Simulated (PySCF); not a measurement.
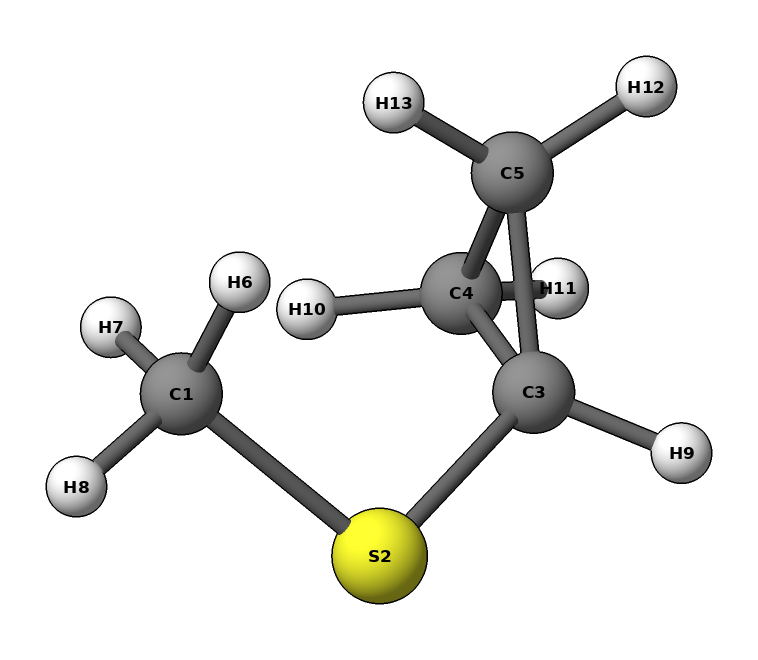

The questions are on isotropic NMR shieldings of the C atoms. Geometry: an image of a reaction path computed with GFN2-xTB, not a minimum. Method: GIAO PBE0/pcSseg-1 NMR shielding, non-relativistic, gas phase (PySCF 2.14.0).

Which C atom is the most shielded (lowest chemical shift)?

Answer. C5 (184.5 ppm).

Which C atom is the least shielded (highest chemical shift)?

Answer. C3 (167.6 ppm).

How wide is the range of C shifts?

Answer. 16.9 ppm.

Give the isotropic NMR shieldings of the C atoms atom by atom.

```tsv
atom	σ (ppm)
C1	172.9
C3	167.6
C4	180.6
C5	184.5
```

The PBE0/pcSseg-1 NMR shielding run behind this (13 atoms in its input) took 8.8 s of wall time on one thread of Intel Xeon Platinum 8375C, with a peak memory of 0.65 GiB. The host was shared, so the time is rough.
